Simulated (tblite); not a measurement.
# Geometry relaxation of C₅H₁₀Cl₂O₂Si (part 1 of 3)

- system: C₅H₁₀Cl₂O₂Si
- method: GFN2-xTB geometry optimisation, gas phase (tblite 0.8.0)

It belongs to a series of runs on one base structure; here: H on C replaced by COOCH3.

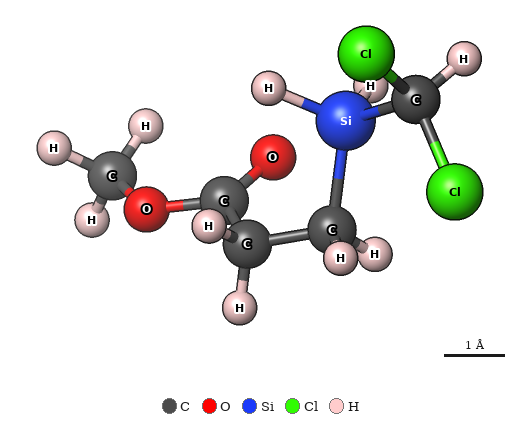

Fig. 1: The input geometry (ball-and-stick view, seen at a tilt).

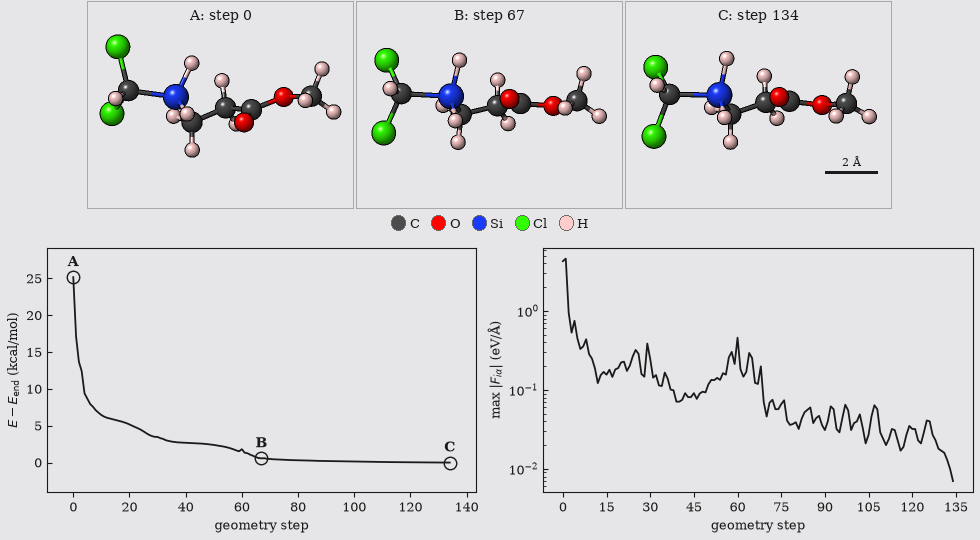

Fig. 2: Frames of the relaxation (ball-and-stick view, seen at an oblique angle) above the curves, on which the letters mark them (steps are counted from 0).

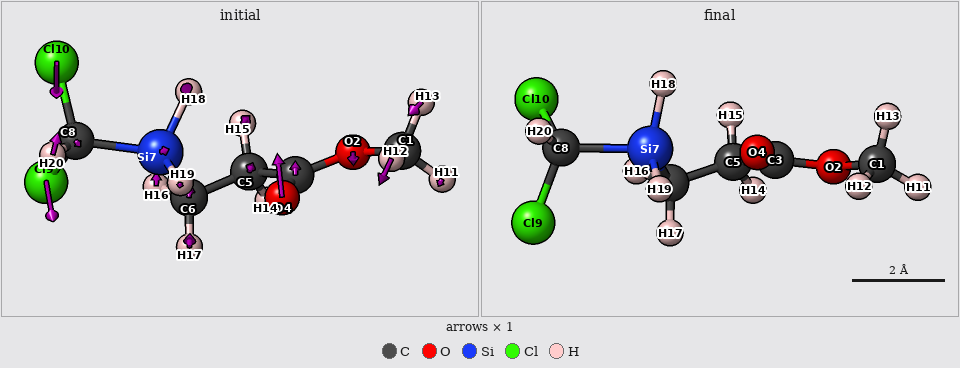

Fig. 3: Before (left) and after (right) the relaxation, at one scale (ball-and-stick view, seen at an oblique angle). The pink arrows give the displacements, at true length. After 134 geometry steps the energy has fallen by 25.2 kcal/mol. Largest force component: 4.3 eV/Å at the start, 0.007 eV/Å at the end. The largest move after the best rigid fit is that of Cl9, 1.52 Å. Largest moves by element: Cl 1.52 Å, O 1.00 Å, H 0.68 Å, C 0.35 Å, Si 0.25 Å. Distances before and after: Si7–C8 1.873 → 1.947 Å, O2–C3 1.383 → 1.320 Å, C3–O4 1.273 → 1.214 Å, C1–O2 1.375 → 1.427 Å. Among the angles that change: C8–Si7–H19 112.8° → 100.7°, C6–Si7–C8 112.0° → 101.1°, H18–Si7–H19 109.3° → 118.9°. (Atoms are counted from 1 in the order of the input.)

The input and output of the run follow.

**Input**
```
{"job": {"kind": "relax", "xc": "GFN2-xTB", "basis": "xTB"}, "charge": 0, "multiplicity": 1}
C     -3.659500     0.587900    -0.480900
O     -2.652300     0.228000     0.382400
C     -1.398400    -0.247100     0.043500
O     -1.048100    -0.388000    -1.171800
C     -0.472000    -0.577400     1.181200
C      0.842200    -1.074300     0.689800
Si     1.619400     0.270000    -0.359100
C      3.473800     0.365500    -0.117000
Cl     3.968800    -0.961600     0.982000
Cl     3.941700     1.887500     0.667400
H     -4.584600    -0.047700    -0.397600
H     -3.356000     0.740400    -1.538100
H     -4.031900     1.609800    -0.140400
H     -0.976000    -1.392200     1.735900
H     -0.305600     0.315100     1.830900
H      1.504000    -1.155700     1.616000
H      0.799700    -2.043600     0.168400
H      1.058400     1.540500     0.083900
H      1.243900     0.035100    -1.744000
H      4.027400     0.318600    -1.074300
```

The first line tells a small driver script what to run in tblite; the rest is the geometry in Å.

Command:
```bash
OMP_NUM_THREADS=1 python <driver script> task.json out
```

**Output**
```
step      E/eV     max force
  0    -945.25273    4.381
  1    -945.60360    4.847
  2    -945.75094    1.069
  3    -945.80673    0.646
  4    -945.93687    0.794
  5    -945.96803    0.504
  6    -945.99954    0.356
  7    -946.01593    0.395
  8    -946.03641    0.442
  9    -946.05108    0.290
 10    -946.06466    0.283
 11    -946.07415    0.273
 12    -946.08078    0.177
 13    -946.08498    0.188
 14    -946.08863    0.200
 15    -946.09272    0.236
 16    -946.09737    0.242
 17    -946.10222    0.173
 18    -946.10720    0.223
 19    -946.11289    0.277
 20    -946.12007    0.259
 21    -946.12804    0.262
 22    -946.13543    0.260
 23    -946.14260    0.274
 24    -946.15083    0.390
 25    -946.16079    0.434
 26    -946.17161    0.363
 27    -946.18155    0.197
 28    -946.18863    0.156
 29    -946.19302    0.464
 30    -946.19353    0.306
 31    -946.20110    0.163
 32    -946.20539    0.195
 33    -946.21343    0.145
 34    -946.21715    0.126
 35    -946.22097    0.203
 36    -946.22333    0.176
 37    -946.22542    0.109
 38    -946.22647    0.106
 39    -946.22740    0.073
 40    -946.22807    0.072
 41    -946.22883    0.077
 42    -946.22958    0.092
 43    -946.23035    0.087
 44    -946.23114    0.088
 45    -946.23207    0.098
 46    -946.23323    0.091
 47    -946.23468    0.097
 48    -946.23642    0.106
 49    -946.23840    0.124
 50    -946.24066    0.133
 51    -946.24326    0.146
 52    -946.24603    0.163
 53    -946.24885    0.150
 54    -946.25204    0.149
 55    -946.25597    0.185
 56    -946.26076    0.177
 57    -946.26640    0.259
 58    -946.27282    0.304
 59    -946.27829    0.216
 60    -946.26587    0.515
 61    -946.28641    0.214
 62    -946.28962    0.149
 63    -946.29830    0.212
 64    -946.30477    0.322
 65    -946.31252    0.275
 66    -946.31805    0.148
 67    -946.31984    0.131
 68    -946.31892    0.267
 69    -946.32247    0.095
 70    -946.32324    0.058
 71    -946.32497    0.075
 72    -946.32563    0.084
 73    -946.32664    0.068
 74    -946.32720    0.066
 75    -946.32795    0.070
 76    -946.32883    0.075
 77    -946.32970    0.052
 78    -946.33025    0.044
 79    -946.33058    0.038
 80    -946.33086    0.042
 81    -946.33117    0.044
 82    -946.33157    0.058
 83    -946.33210    0.057
 84    -946.33276    0.059
 85    -946.33344    0.061
 86    -946.33405    0.040
 87    -946.33454    0.052
 88    -946.33492    0.054
 89    -946.33522    0.048
 90    -946.33551    0.040
 91    -946.33584    0.042
 92    -946.33619    0.065
 93    -946.33652    0.061
 94    -946.33680    0.045
 95    -946.33708    0.042
 96    -946.33740    0.049
 97    -946.33779    0.068
 98    -946.33816    0.057
 99    -946.33843    0.035
100    -946.33866    0.040
101    -946.33893    0.043
102    -946.33923    0.051
103    -946.33950    0.034
104    -946.33969    0.027
105    -946.33984    0.032
106    -946.34007    0.048
107    -946.34045    0.066
108    -946.34094    0.059
109    -946.34133    0.038
110    -946.34154    0.027
111    -946.34167    0.023
112    -946.34177    0.024
113    -946.34188    0.033
114    -946.34198    0.032
115    -946.34207    0.029
116    -946.34215    0.025
117    -946.34224    0.022
118    -946.34235    0.029
119    -946.34247    0.038
120    -946.34262    0.036
121    -946.34279    0.035
122    -946.34293    0.024
123    -946.34306    0.022
124    -946.34320    0.034
125    -946.34343    0.045
126    -946.34371    0.042
127    -946.34396    0.032
128    -946.34414    0.031
129    -946.34426    0.025
130    -946.34435    0.018
131    -946.34441    0.017
132    -946.34446    0.014
133    -946.34450    0.010
134    -946.34452    0.009
```

**Trajectory as extended XYZ (Å, eV, eV/Å), 24 of the 135 frames kept, from step=0 to step=134**
```
20
Properties=species:S:1:pos:R:3:forces:R:3 step=0 energy=-945.25273
C    -3.6595    0.5879   -0.4809   -1.6770   1.6850  -0.9030
O    -2.6523    0.2280    0.3824    2.3840  -1.1980   1.0920
C    -1.3984   -0.2471    0.0435   -0.4670   0.3340  -4.2670
O    -1.0481   -0.3880   -1.1718   -1.3480   0.5650   4.1300
C    -0.4720   -0.5774    1.1812   -1.4370  -0.0330   0.4800
C     0.8422   -1.0743    0.6898    1.7430  -0.2690   1.0900
Si    1.6194    0.2700   -0.3591   -1.5090   0.1760  -0.9210
C     3.4738    0.3655   -0.1170    1.1150  -0.0240  -0.0120
Cl    3.9688   -0.9616    0.9820    0.3780   0.0970  -0.4380
Cl    3.9417    1.8875    0.6674    0.0240   0.0490  -0.1230
H    -4.5846   -0.0477   -0.3976    1.1370   0.0180  -0.1550
H    -3.3560    0.7404   -1.5381    0.0290  -0.5440   0.5380
H    -4.0319    1.6098   -0.1404    0.4940  -0.8450  -0.2200
H    -0.9760   -1.3922    1.7359    0.0400   0.5390   0.1830
H    -0.3056    0.3151    1.8309   -0.4830  -0.6990  -0.3850
H     1.5040   -1.1557    1.6160   -0.8160  -0.4350  -1.0250
H     0.7997   -2.0436    0.1684   -0.1000   0.4290   0.4050
H     1.0584    1.5405    0.0839    0.0770   0.2590   0.0430
H     1.2439    0.0351   -1.7440    0.4430   0.0870  -0.2230
H     4.0274    0.3186   -1.0743   -0.0270  -0.1910   0.7110
20
Properties=species:S:1:pos:R:3:forces:R:3 step=6 energy=-945.99954
C    -3.6434    0.6314   -0.4689   -0.0060  -0.1240   0.0380
O    -2.6245    0.1945    0.4333    0.0300   0.0700   0.0690
C    -1.4396   -0.2408    0.0111    0.0480  -0.1220  -0.0640
O    -1.1062   -0.3340   -1.1454   -0.0760   0.1970   0.1270
C    -0.5411   -0.6068    1.1721    0.0350   0.0220   0.1460
C     0.8451   -1.0456    0.7237   -0.0530  -0.1180  -0.0280
Si    1.5396    0.2977   -0.4213    0.1240  -0.0280   0.0300
C     3.4714    0.3656   -0.1060    0.0440  -0.0040  -0.0300
Cl    4.0473   -0.9639    0.9198    0.0010  -0.0320   0.0180
Cl    3.9500    1.9054    0.6486   -0.0810  -0.0560  -0.0450
H    -4.4655   -0.0791   -0.4101   -0.1190  -0.0740   0.0810
H    -3.3174    0.6738   -1.5072    0.3300   0.0470   0.0680
H    -3.9878    1.6107   -0.1269    0.1150  -0.0880  -0.0650
H    -1.0264   -1.3595    1.7884   -0.1680  -0.1720  -0.0250
H    -0.4137    0.2669    1.8039   -0.2240   0.2600   0.0930
H     1.4710   -1.2286    1.5997   -0.0820   0.1980  -0.0020
H     0.7903   -2.0045    0.2186   -0.0950  -0.0940  -0.2090
H     1.0656    1.5968    0.0797    0.0300  -0.0290  -0.1770
H     1.3146    0.0442   -1.8420    0.2060   0.0850   0.0770
H     4.0653    0.2866   -1.0129   -0.0580   0.0640  -0.1000
20
Properties=species:S:1:pos:R:3:forces:R:3 step=12 energy=-946.08078
C    -3.6193    0.6035   -0.4538   -0.0200   0.0600   0.0090
O    -2.6306    0.1869    0.4751    0.0130  -0.1220   0.1190
C    -1.4491   -0.2371    0.0338   -0.1150   0.0230   0.0980
O    -1.1209   -0.2710   -1.1234    0.1170   0.0690  -0.1140
C    -0.5690   -0.6129    1.1921   -0.0260   0.0040   0.0190
C     0.8109   -1.0475    0.7216    0.0630   0.0780   0.0310
Si    1.5467    0.2845   -0.4177    0.0670   0.0420  -0.0340
C     3.4812    0.3538   -0.1128   -0.0880   0.0080  -0.0860
Cl    4.0711   -0.9731    0.9044    0.0180  -0.0220   0.0090
Cl    3.9285    1.9007    0.6349    0.0060  -0.0080   0.0280
H    -4.4495   -0.1004   -0.3994   -0.0210   0.0030  -0.1060
H    -3.2072    0.6528   -1.4607    0.0270  -0.0950  -0.0470
H    -3.9507    1.5909   -0.1425   -0.0890   0.0920   0.0020
H    -1.0739   -1.3803    1.7845    0.0370  -0.0120  -0.0430
H    -0.5127    0.2864    1.8101    0.1070  -0.0770   0.1040
H     1.4443   -1.2018    1.5952   -0.0130  -0.0540  -0.0070
H     0.7505   -1.9986    0.1898   -0.0680   0.0560   0.0780
H     1.0778    1.6049    0.0140   -0.0080  -0.0030  -0.0660
H     1.4079    0.0719   -1.8523    0.0410  -0.0400  -0.0080
H     4.0588    0.2971   -1.0347   -0.0470  -0.0010   0.0140
20
Properties=species:S:1:pos:R:3:forces:R:3 step=17 energy=-946.10222
C    -3.6187    0.6045   -0.4493    0.0010  -0.0930  -0.0680
O    -2.6524    0.1526    0.4951   -0.0520   0.0300  -0.0930
C    -1.4559   -0.2242    0.0508    0.0760   0.1200   0.0430
O    -1.1049   -0.2178   -1.1042   -0.0410   0.0960   0.1380
C    -0.5721   -0.6080    1.2042    0.0200   0.0040   0.0500
C     0.8094   -1.0284    0.7270   -0.0540  -0.0660   0.0160
Si    1.5546    0.2866   -0.4261   -0.1460  -0.0390  -0.0120
C     3.4743    0.3513   -0.1220    0.0640  -0.0100   0.0700
Cl    4.0762   -0.9764    0.8951   -0.0100  -0.0010  -0.0600
Cl    3.9212    1.8906    0.6385    0.0230   0.0290   0.0130
H    -4.4545   -0.0956   -0.4346   -0.0460   0.0300  -0.0120
H    -3.1675    0.6201   -1.4439   -0.0540   0.0910   0.0090
H    -3.9616    1.5994   -0.1530    0.1070  -0.1270  -0.0360
H    -1.0727   -1.3988    1.7677    0.0370   0.0000   0.0230
H    -0.5042    0.2665    1.8542   -0.0170  -0.0210   0.0510
H     1.4380   -1.2070    1.5977    0.0450   0.0110   0.0090
H     0.7171   -1.9775    0.2020    0.0620  -0.0340  -0.0540
H     1.0767    1.6104   -0.0334   -0.0260   0.0700  -0.0200
H     1.4502    0.0615   -1.8591   -0.0210  -0.0810  -0.0710
H     4.0418    0.3010   -1.0484    0.0330  -0.0090   0.0040
20
Properties=species:S:1:pos:R:3:forces:R:3 step=23 energy=-946.14260
C    -3.6214    0.5663   -0.4776    0.0140   0.0870   0.0060
O    -2.7044    0.0891    0.5078    0.0140  -0.0290  -0.1160
C    -1.4551   -0.1479    0.1248    0.1190  -0.1750  -0.1550
O    -1.0552   -0.0395   -1.0133    0.0670   0.2030   0.1720
C    -0.5729   -0.5992    1.2561    0.0360  -0.0610   0.0200
C     0.7985   -1.0179    0.7393    0.0050   0.0500  -0.0820
Si    1.5166    0.2836   -0.4587    0.0950   0.0180   0.0050
C     3.4560    0.3522   -0.1268   -0.0100   0.0310   0.0190
Cl    4.0800   -0.9947    0.8510   -0.0830   0.0210  -0.0130
Cl    3.9234    1.8839    0.6546   -0.0640  -0.1050  -0.0370
H    -4.4953   -0.0853   -0.5108    0.1350  -0.0690   0.0480
H    -3.1306    0.6089   -1.4511   -0.0230  -0.0740  -0.0080
H    -3.9321    1.5669   -0.1853   -0.0440   0.0960   0.0420
H    -1.0585   -1.4319    1.7631   -0.1340  -0.0250   0.0950
H    -0.4861    0.2161    1.9762   -0.0260   0.0420  -0.0270
H     1.4509   -1.2106    1.5921   -0.0050   0.0680  -0.0800
H     0.6959   -1.9617    0.2013    0.0150   0.0140   0.0250
H     1.0609    1.6412   -0.1384    0.0190  -0.1050  -0.0340
H     1.4990   -0.0176   -1.8916   -0.1030  -0.0550   0.1140
H     4.0252    0.3087   -1.0545   -0.0280   0.0660   0.0050
20
Properties=species:S:1:pos:R:3:forces:R:3 step=29 energy=-946.19302
C    -3.6071    0.5532   -0.5036    0.0560  -0.0470   0.0160
O    -2.7119    0.0159    0.4701   -0.0380  -0.0700   0.2080
C    -1.4282   -0.1021    0.1706   -0.0860   0.0160   0.2340
O    -0.9610    0.2008   -0.8998    0.2130   0.1430  -0.3870
C    -0.5796   -0.6223    1.3000   -0.0270   0.0270  -0.0900
C     0.7849   -1.0103    0.7407    0.0740  -0.0110   0.0550
Si    1.4932    0.2764   -0.4779   -0.0650   0.0170   0.0000
C     3.4342    0.3545   -0.1351   -0.1370   0.0100  -0.1150
Cl    4.0421   -1.0149    0.8106    0.0130  -0.0540   0.0180
Cl    3.8995    1.8628    0.6727   -0.0540   0.0370   0.0810
H    -4.4735   -0.1030   -0.5420   -0.0580  -0.0070   0.0290
H    -3.1234    0.5908   -1.4772    0.0700   0.0290  -0.0820
H    -3.9085    1.5563   -0.1973    0.0320  -0.0470   0.0190
H    -1.0882   -1.4519    1.8003    0.0360   0.0390  -0.1050
H    -0.4865    0.1797    2.0396    0.0230  -0.0040  -0.1000
H     1.4781   -1.1790    1.5591   -0.0020  -0.0460   0.1190
H     0.6975   -1.9537    0.2010   -0.0430  -0.0380   0.0660
H     1.0552    1.6433   -0.2313    0.0640   0.0680   0.0390
H     1.4726   -0.1296   -1.8804   -0.0510  -0.0410   0.0180
H     4.0055    0.3438   -1.0620   -0.0220  -0.0200  -0.0230
20
Properties=species:S:1:pos:R:3:forces:R:3 step=35 energy=-946.22097
C    -3.5875    0.5354   -0.5081   -0.0150  -0.0130   0.0110
O    -2.6891   -0.0188    0.4550    0.0500   0.0140  -0.1240
C    -1.3999   -0.0707    0.1635    0.0200   0.0380  -0.0820
O    -0.9183    0.3125   -0.8837   -0.0940  -0.0690   0.1660
C    -0.5684   -0.6240    1.2833   -0.0160   0.0810   0.0110
C     0.8011   -1.0196    0.7563   -0.0580   0.0160  -0.0240
Si    1.4623    0.2792   -0.4786    0.0340  -0.0100   0.0000
C     3.4010    0.3559   -0.1530    0.0230  -0.0470   0.0540
Cl    4.0106   -1.0233    0.7897    0.0040   0.0000  -0.0840
Cl    3.8528    1.8477    0.7009   -0.0550  -0.0210  -0.0230
H    -4.4634   -0.1108   -0.5313    0.0110  -0.0210  -0.0410
H    -3.1144    0.5894   -1.4912   -0.0020  -0.0340   0.0760
H    -3.8859    1.5344   -0.1869    0.0600   0.0040   0.0160
H    -1.0959   -1.4451    1.7746    0.0040   0.0410  -0.0570
H    -0.4714    0.1840    2.0114    0.0030   0.0340   0.0700
H     1.4834   -1.1770    1.5899   -0.0590  -0.0040  -0.0320
H     0.6982   -1.9703    0.2320    0.1080  -0.0300   0.0360
H     1.0843    1.6676   -0.2316    0.0340  -0.0180   0.0200
H     1.4120   -0.1910   -1.8599   -0.0020   0.0170  -0.0150
H     3.9831    0.3552   -1.0740   -0.0490   0.0240   0.0240
20
Properties=species:S:1:pos:R:3:forces:R:3 step=41 energy=-946.22883
C    -3.5817    0.5258   -0.5107   -0.0030  -0.0050  -0.0250
O    -2.6857   -0.0397    0.4442   -0.0550   0.0050   0.0090
C    -1.3950   -0.0523    0.1696    0.0160  -0.0110   0.0110
O    -0.9117    0.3546   -0.8648    0.0000   0.0030  -0.0440
C    -0.5691   -0.6100    1.2865    0.0300  -0.0330   0.0160
C     0.7967   -1.0152    0.7586    0.0210   0.0010   0.0110
Si    1.4567    0.2762   -0.4821    0.0080  -0.0120   0.0040
C     3.3898    0.3476   -0.1541    0.0320   0.0010   0.0210
Cl    4.0108   -1.0409    0.7617    0.0090   0.0210  -0.0590
Cl    3.8244    1.8404    0.7102   -0.0190  -0.0750   0.0010
H    -4.4590   -0.1178   -0.5446   -0.0030   0.0190   0.0000
H    -3.1033    0.5778   -1.4893   -0.0030   0.0070  -0.0070
H    -3.8639    1.5277   -0.1820    0.0040  -0.0260  -0.0140
H    -1.1038   -1.4348    1.7576   -0.0360  -0.0140   0.0350
H    -0.4688    0.1859    2.0294    0.0050   0.0010  -0.0010
H     1.4736   -1.1699    1.5948    0.0240   0.0500   0.0300
H     0.7159   -1.9767    0.2487   -0.0230   0.0220   0.0110
H     1.1037    1.6699   -0.2378    0.0020   0.0110   0.0150
H     1.4012   -0.2057   -1.8595   -0.0110   0.0220  -0.0150
H     3.9641    0.3676   -1.0783    0.0010   0.0130   0.0000
20
Properties=species:S:1:pos:R:3:forces:R:3 step=47 energy=-946.23468
C    -3.5778    0.5159   -0.5229   -0.0060   0.0160   0.0030
O    -2.6899   -0.0573    0.4339    0.0140  -0.0110   0.0110
C    -1.3949   -0.0475    0.1740    0.0060  -0.0400  -0.0130
O    -0.9117    0.3699   -0.8570    0.0260  -0.0110   0.0340
C    -0.5719   -0.6072    1.2945    0.0090   0.0200   0.0090
C     0.8008   -1.0052    0.7762   -0.0090   0.0110  -0.0140
Si    1.4554    0.2715   -0.4836   -0.0760   0.0210  -0.0100
C     3.3862    0.3332   -0.1642   -0.0150   0.0240  -0.0590
Cl    4.0310   -1.0679    0.7010    0.0170  -0.0900   0.0080
Cl    3.7954    1.8025    0.7396    0.0480   0.0300   0.0790
H    -4.4632   -0.1147   -0.5602   -0.0050  -0.0170   0.0030
H    -3.0986    0.5704   -1.5002    0.0130  -0.0140  -0.0210
H    -3.8478    1.5173   -0.1887   -0.0320   0.0450  -0.0170
H    -1.1229   -1.4237    1.7660    0.0630  -0.0170  -0.0100
H    -0.4639    0.1843    2.0399   -0.0530   0.0520  -0.0020
H     1.4833   -1.1265    1.6155   -0.0340  -0.0170  -0.0230
H     0.7282   -1.9717    0.2766    0.0270  -0.0240   0.0500
H     1.1226    1.6688   -0.2249   -0.0230  -0.0020  -0.0060
H     1.3815   -0.1933   -1.8680   -0.0010   0.0090   0.0350
H     3.9531    0.3917   -1.0894    0.0310   0.0160  -0.0570
```

The GFN2-xTB geometry optimisation behind this (20 atoms in its input) took 2.9 s (wall time) on one thread of Arm Neoverse N1, with a peak memory of 0.18 GiB. The host was shared, so the time is rough.
